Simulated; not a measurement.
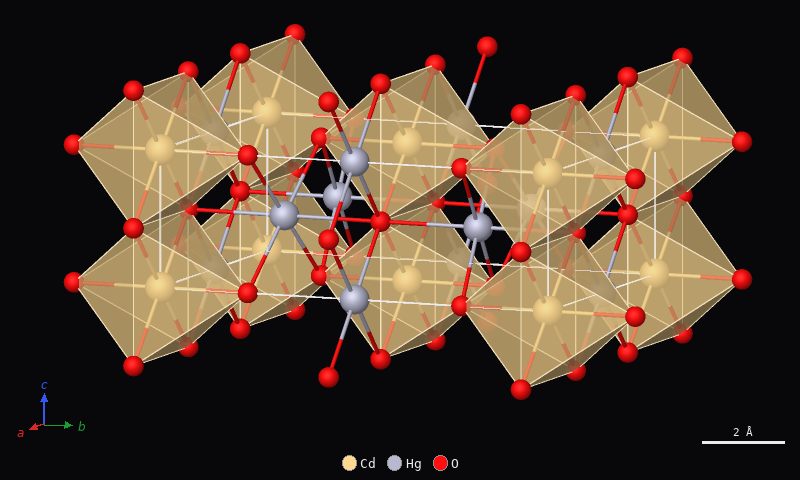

The figure gives a polyhedral picture of the atoms, viewed slightly off an axis. One conventional unit cell is outlined, and atoms on its boundary appear in each equivalent place. A few atoms beyond the faces are included.

CdHg3O4, space group Cmmm (No. 65), a = 6.755 Å, b = 10.267 Å, c = 3.402 Å, α = 90.00°, β = 90.00°, γ = 90.00°. The initial geometry was a structure type filled with these elements by a generator (whether the compound takes this form wasn't checked). Earlier steps of the study, as a rule a relaxation of our own, may have changed the cell and positions, so they can lie some per cent off the listed ones. A calculation with the program used it as input.

This one geometry was computed with an electronic-structure code (DFT, plane waves, PAW) at three levels of theory: r2SCAN, PBEsol and PBE.

Q: Which level gives the highest pressure at this volume, and what does that say about its equilibrium volume?

A: Highest: PBE (0.0 GPa), which points to the largest equilibrium volume. Lowest, with the smallest volume: PBEsol (-6.3 GPa). Levels within 0.5 GPa of each other can't be told apart.

Q: How does the band gap change with the level of theory?

A: All levels give a metal, though semilocal functionals underestimate gaps and can close a small one.

Q: Collect the results in a table.

A:
| level | cutoff (eV) | k-mesh of the run's cell | gap (eV) | pressure (GPa) |
| --- | --- | --- | --- | --- |
| r2SCAN | 500 | 8×8×12 | metal | -4.9 |
| PBEsol | 420 | 8×8×12 | metal | -6.3 |
| PBE | 420 | 8×8×12 | metal | 0.0 |

Gaps are taken on the k-mesh, the band path or extra points of each run.

Wall-clock times with 8 atoms in the input: PBEsol single point, 7.8 min; PBE single point, 7.9 min; r2SCAN single point, 13 min. They ran on one thread of Intel Xeon at 2.5 GHz (Skylake/Cascade Lake). Launch command: `dft run input.yaml --threads 1 --pin off --max-ram 2560MiB --backend cpu --events-out ev --progress --plain --runs-dir out`. This isn't a like-for-like benchmark. The hosts were shared, so the times are rough. The program was a development build.
